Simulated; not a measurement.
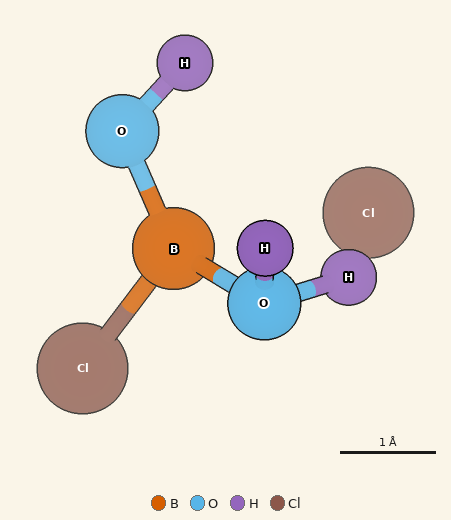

Figure 1. The starting structure (ball-and-stick view, seen at a tilt). Bond lengths as drawn: B–Cl 1.78 Å, B–O 1.36 to 1.55 Å and H–O 0.98 to 1.17 Å.

# Molecular dynamics, with input and output: BH3Cl2O2 (part 1 of 3)

BH3Cl2O2, computed with RKS BLYP/def2-SVP.

It belongs to a series of runs on one base structure; here: dynamics from the highest image of the converged band.

The program's output
```
Engine: dft, aarch64-unknown-linux-gnu
Functional definition: BLYP
  parameter beta = 0.0042
  parameter a = 0.04918
  parameter b = 0.132
  parameter c = 0.2533
  parameter d = 0.349
  exchange = b88_x(beta = beta)
  correlation = lyp_c(a = a, b = b, c = c, d = d)
1004 factors; their error is unknown
mean field evaluation 1: about -29846.9529 eV, gradient 6.8e1 eV
mean field evaluation 2: about -29817.5242 eV, gradient 1.4e2 eV
mean field evaluation 4: about -29854.6801 eV, gradient 7.3e0 eV
mean field evaluation 8: about -29854.7899 eV, gradient 6.7e-2 eV
mean field evaluation 16: about -29854.7449 eV, gradient 7.0e-5 eV
mean field -29854.74486720 eV, -1097.1416375968 hartree, gradient 7.0e-5 eV, S^2 0.000000; 0 other end points of the search recorded, 0 dependent functions left out
the calculation of the forces begins
reference -29854.74515117 eV, -1097.1416480325 hartree; 29, 29 occupied and 64, 64 virtual orbitals, 1004 factors
md step     0: t =     0.00 fs  T =   300.0 K  F+E_penalty+E_count = -29854.74486720 eV  E_kin = 0.232668 eV  conserved = -29854.51219920 eV  (26 SCF iters)
these checks for a lower state are left out or cut short: starts, cluster_reference, orbital_swaps, neighbouring_geometries, increment
1004 factors; their error is unknown
mean field -29854.74293127 eV, -1097.1415664526 hartree, gradient 1.2e-5 eV, S^2 0.000000; 0 other end points of the search recorded, 0 dependent functions left out
the calculation of the forces begins
reference -29854.74321505 eV, -1097.1415768813 hartree; 29, 29 occupied and 64, 64 virtual orbitals, 1004 factors
md step     1: t =     0.50 fs  T =   297.6 K  F+E_penalty+E_count = -29854.74293127 eV  E_kin = 0.230786 eV  conserved = -29854.51214568 eV  (29 SCF iters)
[... from here on the SCF iterations and repeated set-up lines of each step are left out, up to the last step ...]
md step     2: t =     1.00 fs  T =   291.1 K  F+E_penalty+E_count = -29854.73777502 eV  E_kin = 0.225728 eV  conserved = -29854.51204659 eV  (29 SCF iters)
md step     3: t =     1.50 fs  T =   282.3 K  F+E_penalty+E_count = -29854.73085216 eV  E_kin = 0.218905 eV  conserved = -29854.51194676 eV  (29 SCF iters)
md step     4: t =     2.00 fs  T =   273.0 K  F+E_penalty+E_count = -29854.72364493 eV  E_kin = 0.211751 eV  conserved = -29854.51189380 eV  (29 SCF iters)
md step     5: t =     2.50 fs  T =   264.4 K  F+E_penalty+E_count = -29854.71695175 eV  E_kin = 0.205044 eV  conserved = -29854.51190767 eV  (30 SCF iters)
md step     6: t =     3.00 fs  T =   256.1 K  F+E_penalty+E_count = -29854.71058961 eV  E_kin = 0.198622 eV  conserved = -29854.51196749 eV  (30 SCF iters)
md step     7: t =     3.50 fs  T =   247.1 K  F+E_penalty+E_count = -29854.70370447 eV  E_kin = 0.191678 eV  conserved = -29854.51202614 eV  (30 SCF iters)
md step     8: t =     4.00 fs  T =   236.5 K  F+E_penalty+E_count = -29854.69546750 eV  E_kin = 0.183425 eV  conserved = -29854.51204225 eV  (30 SCF iters)
md step     9: t =     4.50 fs  T =   224.0 K  F+E_penalty+E_count = -29854.68569934 eV  E_kin = 0.173697 eV  conserved = -29854.51200196 eV  (30 SCF iters)
md step    10: t =     5.00 fs  T =   210.4 K  F+E_penalty+E_count = -29854.67508762 eV  E_kin = 0.163167 eV  conserved = -29854.51192032 eV  (30 SCF iters)
md step    11: t =     5.50 fs  T =   197.4 K  F+E_penalty+E_count = -29854.66495908 eV  E_kin = 0.153130 eV  conserved = -29854.51182863 eV  (30 SCF iters)
md step    12: t =     6.00 fs  T =   187.0 K  F+E_penalty+E_count = -29854.65679117 eV  E_kin = 0.145032 eV  conserved = -29854.51175912 eV  (30 SCF iters)
md step    13: t =     6.50 fs  T =   180.5 K  F+E_penalty+E_count = -29854.65170221 eV  E_kin = 0.139968 eV  conserved = -29854.51173376 eV  (30 SCF iters)
md step    14: t =     7.00 fs  T =   178.4 K  F+E_penalty+E_count = -29854.65009870 eV  E_kin = 0.138340 eV  conserved = -29854.51175915 eV  (30 SCF iters)
md step    15: t =     7.50 fs  T =   180.2 K  F+E_penalty+E_count = -29854.65156956 eV  E_kin = 0.139744 eV  conserved = -29854.51182540 eV  (30 SCF iters)
md step    16: t =     8.00 fs  T =   184.6 K  F+E_penalty+E_count = -29854.65504777 eV  E_kin = 0.143140 eV  conserved = -29854.51190821 eV  (31 SCF iters)
md step    17: t =     8.50 fs  T =   189.8 K  F+E_penalty+E_count = -29854.65920264 eV  E_kin = 0.147228 eV  conserved = -29854.51197500 eV  (28 SCF iters)
md step    18: t =     9.00 fs  T =   194.6 K  F+E_penalty+E_count = -29854.66295718 eV  E_kin = 0.150961 eV  conserved = -29854.51199653 eV  (30 SCF iters)
md step    19: t =     9.50 fs  T =   198.5 K  F+E_penalty+E_count = -29854.66594280 eV  E_kin = 0.153981 eV  conserved = -29854.51196218 eV  (30 SCF iters)
md step    20: t =    10.00 fs  T =   202.1 K  F+E_penalty+E_count = -29854.66865475 eV  E_kin = 0.156763 eV  conserved = -29854.51189145 eV  (30 SCF iters)
md step    21: t =    10.50 fs  T =   206.7 K  F+E_penalty+E_count = -29854.67214616 eV  E_kin = 0.160316 eV  conserved = -29854.51182978 eV  (30 SCF iters)
md step    22: t =    11.00 fs  T =   213.4 K  F+E_penalty+E_count = -29854.67733926 eV  E_kin = 0.165516 eV  conserved = -29854.51182339 eV  (30 SCF iters)
md step    23: t =    11.50 fs  T =   222.3 K  F+E_penalty+E_count = -29854.68432807 eV  E_kin = 0.172439 eV  conserved = -29854.51188935 eV  (30 SCF iters)
md step    24: t =    12.00 fs  T =   232.2 K  F+E_penalty+E_count = -29854.69212421 eV  E_kin = 0.180122 eV  conserved = -29854.51200231 eV  (30 SCF iters)
md step    25: t =    12.50 fs  T =   241.0 K  F+E_penalty+E_count = -29854.69903318 eV  E_kin = 0.186921 eV  conserved = -29854.51211176 eV  (30 SCF iters)
md step    26: t =    13.00 fs  T =   246.6 K  F+E_penalty+E_count = -29854.70341567 eV  E_kin = 0.191243 eV  conserved = -29854.51217283 eV  (30 SCF iters)
md step    27: t =    13.50 fs  T =   247.8 K  F+E_penalty+E_count = -29854.70437065 eV  E_kin = 0.192202 eV  conserved = -29854.51216896 eV  (30 SCF iters)
md step    28: t =    14.00 fs  T =   244.8 K  F+E_penalty+E_count = -29854.70200145 eV  E_kin = 0.189889 eV  conserved = -29854.51211264 eV  (30 SCF iters)
md step    29: t =    14.50 fs  T =   238.8 K  F+E_penalty+E_count = -29854.69723015 eV  E_kin = 0.185197 eV  conserved = -29854.51203337 eV  (29 SCF iters)
md step    30: t =    15.00 fs  T =   231.3 K  F+E_penalty+E_count = -29854.69134008 eV  E_kin = 0.179378 eV  conserved = -29854.51196246 eV  (29 SCF iters)
md step    31: t =    15.50 fs  T =   223.8 K  F+E_penalty+E_count = -29854.68547795 eV  E_kin = 0.173555 eV  conserved = -29854.51192333 eV  (29 SCF iters)
md step    32: t =    16.00 fs  T =   217.1 K  F+E_penalty+E_count = -29854.68028337 eV  E_kin = 0.168358 eV  conserved = -29854.51192528 eV  (29 SCF iters)
md step    33: t =    16.50 fs  T =   211.2 K  F+E_penalty+E_count = -29854.67574139 eV  E_kin = 0.163779 eV  conserved = -29854.51196204 eV  (29 SCF iters)
md step    34: t =    17.00 fs  T =   205.4 K  F+E_penalty+E_count = -29854.67129077 eV  E_kin = 0.159279 eV  conserved = -29854.51201223 eV  (29 SCF iters)
md step    35: t =    17.50 fs  T =   198.7 K  F+E_penalty+E_count = -29854.66617256 eV  E_kin = 0.154128 eV  conserved = -29854.51204441 eV  (29 SCF iters)
md step    36: t =    18.00 fs  T =   190.7 K  F+E_penalty+E_count = -29854.65992637 eV  E_kin = 0.147897 eV  conserved = -29854.51202912 eV  (28 SCF iters)
md step    37: t =    18.50 fs  T =   181.7 K  F+E_penalty+E_count = -29854.65284128 eV  E_kin = 0.140886 eV  conserved = -29854.51195551 eV  (28 SCF iters)
md step    38: t =    19.00 fs  T =   173.1 K  F+E_penalty+E_count = -29854.64610453 eV  E_kin = 0.134260 eV  conserved = -29854.51184423 eV  (29 SCF iters)
md step    39: t =    19.50 fs  T =   167.3 K  F+E_penalty+E_count = -29854.64146758 eV  E_kin = 0.129725 eV  conserved = -29854.51174289 eV  (29 SCF iters)
md step    40: t =    20.00 fs  T =   166.1 K  F+E_penalty+E_count = -29854.64051279 eV  E_kin = 0.128813 eV  conserved = -29854.51170015 eV  (29 SCF iters)
md step    41: t =    20.50 fs  T =   170.4 K  F+E_penalty+E_count = -29854.64391428 eV  E_kin = 0.132180 eV  conserved = -29854.51173427 eV  (29 SCF iters)
md step    42: t =    21.00 fs  T =   179.7 K  F+E_penalty+E_count = -29854.65116089 eV  E_kin = 0.139340 eV  conserved = -29854.51182131 eV  (30 SCF iters)
md step    43: t =    21.50 fs  T =   192.1 K  F+E_penalty+E_count = -29854.66091412 eV  E_kin = 0.149001 eV  conserved = -29854.51191339 eV  (30 SCF iters)
md step    44: t =    22.00 fs  T =   206.0 K  F+E_penalty+E_count = -29854.67173267 eV  E_kin = 0.159762 eV  conserved = -29854.51197077 eV  (30 SCF iters)
md step    45: t =    22.50 fs  T =   220.1 K  F+E_penalty+E_count = -29854.68269009 eV  E_kin = 0.170708 eV  conserved = -29854.51198184 eV  (30 SCF iters)
md step    46: t =    23.00 fs  T =   234.2 K  F+E_penalty+E_count = -29854.69357321 eV  E_kin = 0.181611 eV  conserved = -29854.51196190 eV  (29 SCF iters)
md step    47: t =    23.50 fs  T =   248.5 K  F+E_penalty+E_count = -29854.70466334 eV  E_kin = 0.192725 eV  conserved = -29854.51193875 eV  (29 SCF iters)
md step    48: t =    24.00 fs  T =   263.5 K  F+E_penalty+E_count = -29854.71631221 eV  E_kin = 0.204376 eV  conserved = -29854.51193656 eV  (29 SCF iters)
md step    49: t =    24.50 fs  T =   279.3 K  F+E_penalty+E_count = -29854.72855596 eV  E_kin = 0.216589 eV  conserved = -29854.51196736 eV  (29 SCF iters)
md step    50: t =    25.00 fs  T =   295.1 K  F+E_penalty+E_count = -29854.74091875 eV  E_kin = 0.228891 eV  conserved = -29854.51202782 eV  (29 SCF iters)
md step    51: t =    25.50 fs  T =   309.9 K  F+E_penalty+E_count = -29854.75245827 eV  E_kin = 0.240357 eV  conserved = -29854.51210139 eV  (29 SCF iters)
md step    52: t =    26.00 fs  T =   322.2 K  F+E_penalty+E_count = -29854.76202540 eV  E_kin = 0.249862 eV  conserved = -29854.51216300 eV  (29 SCF iters)
md step    53: t =    26.50 fs  T =   330.7 K  F+E_penalty+E_count = -29854.76865984 eV  E_kin = 0.256473 eV  conserved = -29854.51218698 eV  (29 SCF iters)
md step    54: t =    27.00 fs  T =   335.0 K  F+E_penalty+E_count = -29854.77199571 eV  E_kin = 0.259839 eV  conserved = -29854.51215629 eV  (29 SCF iters)
md step    55: t =    27.50 fs  T =   335.8 K  F+E_penalty+E_count = -29854.77251475 eV  E_kin = 0.260440 eV  conserved = -29854.51207505 eV  (29 SCF iters)
md step    56: t =    28.00 fs  T =   334.6 K  F+E_penalty+E_count = -29854.77147292 eV  E_kin = 0.259500 eV  conserved = -29854.51197277 eV  (28 SCF iters)
md step    57: t =    28.50 fs  T =   333.4 K  F+E_penalty+E_count = -29854.77043791 eV  E_kin = 0.258543 eV  conserved = -29854.51189470 eV  (29 SCF iters)
md step    58: t =    29.00 fs  T =   333.6 K  F+E_penalty+E_count = -29854.77059937 eV  E_kin = 0.258723 eV  conserved = -29854.51187682 eV  (30 SCF iters)
md step    59: t =    29.50 fs  T =   335.6 K  F+E_penalty+E_count = -29854.77223342 eV  E_kin = 0.260313 eV  conserved = -29854.51192063 eV  (30 SCF iters)
md step    60: t =    30.00 fs  T =   338.7 K  F+E_penalty+E_count = -29854.77468689 eV  E_kin = 0.262696 eV  conserved = -29854.51199060 eV  (30 SCF iters)
md step    61: t =    30.50 fs  T =   341.5 K  F+E_penalty+E_count = -29854.77691863 eV  E_kin = 0.264882 eV  conserved = -29854.51203668 eV  (30 SCF iters)
md step    62: t =    31.00 fs  T =   343.3 K  F+E_penalty+E_count = -29854.77825737 eV  E_kin = 0.266232 eV  conserved = -29854.51202551 eV  (30 SCF iters)
md step    63: t =    31.50 fs  T =   344.2 K  F+E_penalty+E_count = -29854.77891562 eV  E_kin = 0.266959 eV  conserved = -29854.51195639 eV  (30 SCF iters)
md step    64: t =    32.00 fs  T =   345.8 K  F+E_penalty+E_count = -29854.78001020 eV  E_kin = 0.268154 eV  conserved = -29854.51185637 eV  (30 SCF iters)
md step    65: t =    32.50 fs  T =   349.9 K  F+E_penalty+E_count = -29854.78314772 eV  E_kin = 0.271384 eV  conserved = -29854.51176396 eV  (28 SCF iters)
md step    66: t =    33.00 fs  T =   358.6 K  F+E_penalty+E_count = -29854.78981760 eV  E_kin = 0.278104 eV  conserved = -29854.51171350 eV  (28 SCF iters)
md step    67: t =    33.50 fs  T =   372.8 K  F+E_penalty+E_count = -29854.80084559 eV  E_kin = 0.289122 eV  conserved = -29854.51172399 eV  (28 SCF iters)
md step    68: t =    34.00 fs  T =   392.3 K  F+E_penalty+E_count = -29854.81608466 eV  E_kin = 0.304290 eV  conserved = -29854.51179511 eV  (28 SCF iters)
md step    69: t =    34.50 fs  T =   415.8 K  F+E_penalty+E_count = -29854.83442093 eV  E_kin = 0.322515 eV  conserved = -29854.51190609 eV  (28 SCF iters)
md step    70: t =    35.00 fs  T =   441.1 K  F+E_penalty+E_count = -29854.85409805 eV  E_kin = 0.342076 eV  conserved = -29854.51202163 eV  (28 SCF iters)
md step    71: t =    35.50 fs  T =   465.7 K  F+E_penalty+E_count = -29854.87327446 eV  E_kin = 0.361172 eV  conserved = -29854.51210207 eV  (28 SCF iters)
md step    72: t =    36.00 fs  T =   488.1 K  F+E_penalty+E_count = -29854.89064147 eV  E_kin = 0.378522 eV  conserved = -29854.51211989 eV  (28 SCF iters)
md step    73: t =    36.50 fs  T =   507.7 K  F+E_penalty+E_count = -29854.90584823 eV  E_kin = 0.393773 eV  conserved = -29854.51207554 eV  (28 SCF iters)
md step    74: t =    37.00 fs  T =   525.4 K  F+E_penalty+E_count = -29854.91949143 eV  E_kin = 0.407487 eV  conserved = -29854.51200430 eV  (27 SCF iters)
md step    75: t =    37.50 fs  T =   542.4 K  F+E_penalty+E_count = -29854.93258994 eV  E_kin = 0.420630 eV  conserved = -29854.51196027 eV  (28 SCF iters)
md step    76: t =    38.00 fs  T =   559.3 K  F+E_penalty+E_count = -29854.94577655 eV  E_kin = 0.433791 eV  conserved = -29854.51198594 eV  (28 SCF iters)
md step    77: t =    38.50 fs  T =   575.8 K  F+E_penalty+E_count = -29854.95867634 eV  E_kin = 0.446594 eV  conserved = -29854.51208223 eV  (28 SCF iters)
md step    78: t =    39.00 fs  T =   590.1 K  F+E_penalty+E_count = -29854.96989933 eV  E_kin = 0.457694 eV  conserved = -29854.51220583 eV  (28 SCF iters)
md step    79: t =    39.50 fs  T =   600.1 K  F+E_penalty+E_count = -29854.97768732 eV  E_kin = 0.465392 eV  conserved = -29854.51229530 eV  (28 SCF iters)
md step    80: t =    40.00 fs  T =   604.1 K  F+E_penalty+E_count = -29854.98082735 eV  E_kin = 0.468520 eV  conserved = -29854.51230723 eV  (28 SCF iters)
md step    81: t =    40.50 fs  T =   602.2 K  F+E_penalty+E_count = -29854.97930483 eV  E_kin = 0.467069 eV  conserved = -29854.51223546 eV  (28 SCF iters)
md step    82: t =    41.00 fs  T =   596.1 K  F+E_penalty+E_count = -29854.97439261 eV  E_kin = 0.462284 eV  conserved = -29854.51210820 eV  (28 SCF iters)
md step    83: t =    41.50 fs  T =   588.3 K  F+E_penalty+E_count = -29854.96821165 eV  E_kin = 0.456241 eV  conserved = -29854.51197100 eV  (28 SCF iters)
md step    84: t =    42.00 fs  T =   581.7 K  F+E_penalty+E_count = -29854.96301970 eV  E_kin = 0.451153 eV  conserved = -29854.51186673 eV  (28 SCF iters)
md step    85: t =    42.50 fs  T =   578.6 K  F+E_penalty+E_count = -29854.96052520 eV  E_kin = 0.448701 eV  conserved = -29854.51182378 eV  (28 SCF iters)
md step    86: t =    43.00 fs  T =   579.7 K  F+E_penalty+E_count = -29854.96143545 eV  E_kin = 0.449586 eV  conserved = -29854.51184898 eV  (28 SCF iters)
md step    87: t =    43.50 fs  T =   584.6 K  F+E_penalty+E_count = -29854.96535046 eV  E_kin = 0.453424 eV  conserved = -29854.51192657 eV  (28 SCF iters)
md step    88: t =    44.00 fs  T =   591.8 K  F+E_penalty+E_count = -29854.97101954 eV  E_kin = 0.458998 eV  conserved = -29854.51202193 eV  (29 SCF iters)
md step    89: t =    44.50 fs  T =   599.3 K  F+E_penalty+E_count = -29854.97689442 eV  E_kin = 0.464802 eV  conserved = -29854.51209194 eV  (29 SCF iters)
md step    90: t =    45.00 fs  T =   605.6 K  F+E_penalty+E_count = -29854.98181360 eV  E_kin = 0.469713 eV  conserved = -29854.51210060 eV  (29 SCF iters)
md step    91: t =    45.50 fs  T =   610.6 K  F+E_penalty+E_count = -29854.98556080 eV  E_kin = 0.473522 eV  conserved = -29854.51203855 eV  (29 SCF iters)
md step    92: t =    46.00 fs  T =   615.1 K  F+E_penalty+E_count = -29854.98900526 eV  E_kin = 0.477071 eV  conserved = -29854.51193426 eV  (29 SCF iters)
md step    93: t =    46.50 fs  T =   621.2 K  F+E_penalty+E_count = -29854.99365946 eV  E_kin = 0.481813 eV  conserved = -29854.51184638 eV  (28 SCF iters)
md step    94: t =    47.00 fs  T =   630.5 K  F+E_penalty+E_count = -29855.00078926 eV  E_kin = 0.488956 eV  conserved = -29854.51183321 eV  (28 SCF iters)
md step    95: t =    47.50 fs  T =   642.9 K  F+E_penalty+E_count = -29855.01054368 eV  E_kin = 0.498628 eV  conserved = -29854.51191520 eV  (28 SCF iters)
md step    96: t =    48.00 fs  T =   657.1 K  F+E_penalty+E_count = -29855.02165395 eV  E_kin = 0.509595 eV  conserved = -29854.51205944 eV  (28 SCF iters)
```

The BLYP/def2-SVP dynamics run behind this (8 atoms in its input) needed 4.6 min of wall time on 2 threads of Arm Neoverse V2, with a peak memory of 0.13 GiB. Command: `dft run input.yaml --threads 2 --pin off --max-ram 3072MiB --backend cpu --events-out ev --progress --plain --runs-dir out`. The host was shared, and the program was a development build.
